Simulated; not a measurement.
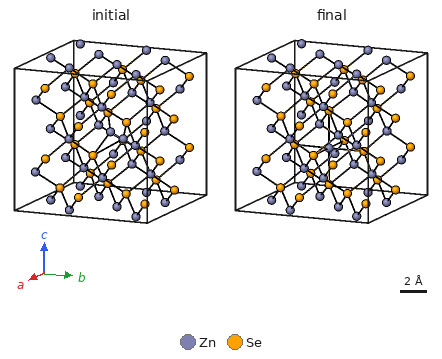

The structure of a defect cell of composition Zn33Se32 before (left) and after (right) a relaxation, at one scale.

Style: ball-and-stick. Shown: the cell of the calculation (origin shifted), slightly off an axis.

Level of theory: DFT, PBEsol, PAW, plane waves. Settings: plane-wave cutoff 420 eV; k-point mesh 1 × 1 × 1; mesh shifted by (0.25, 0.25, 0.25); no spin polarisation; atoms relaxed in a fixed cell; force threshold 0.03 eV/Å; at most 80 steps.

Q: Summarise the run.

A: Over 13 geometry steps the energy falls by 21.988 eV per cell of the calculation. Largest force component: 44 eV/Å at the start, 0.022 eV/Å at the end. A Zn atom moves most: 1.56 Å along [−1 −1 −3]. Largest moves by element: Zn 1.56 Å, Se 0.16 Å. The lattice vectors keep their values. Among the contacts that change: Se–Zn 1.526 → 2.957 Å, Se–Zn 4.263 → 2.893 Å, Se–Zn 3.621 → 2.533 Å, Se–Zn 1.562 → 2.418 Å. New bonds form: Se–Zn (3.56 → 2.89 Å), Se–Zn (3.62 → 2.53 Å), Se–Zn (3.62 → 2.89 Å), Se–Zn (4.26 → 2.89 Å). Bond angles that change, for instance: Se–Zn–Se 133.7° → 89.9°, Se–Zn–Se 129.6° → 89.9°, Zn–Se–Zn 78.9° → 109.8°.

Cost: the PBEsol relaxation behind this (65 atoms in its input) took 67 s (wall time) on one NVIDIA H100 GPU, with 4 threads of AMD EPYC 7R13. The command was `dft run in.yaml --threads 4 --pin off --max-ram 61750MiB --runs-dir r --events-out ev --progress --plain --backend cuda --devices 0, --max-vram 37GiB`. The host was shared with other jobs. The program was a development build.
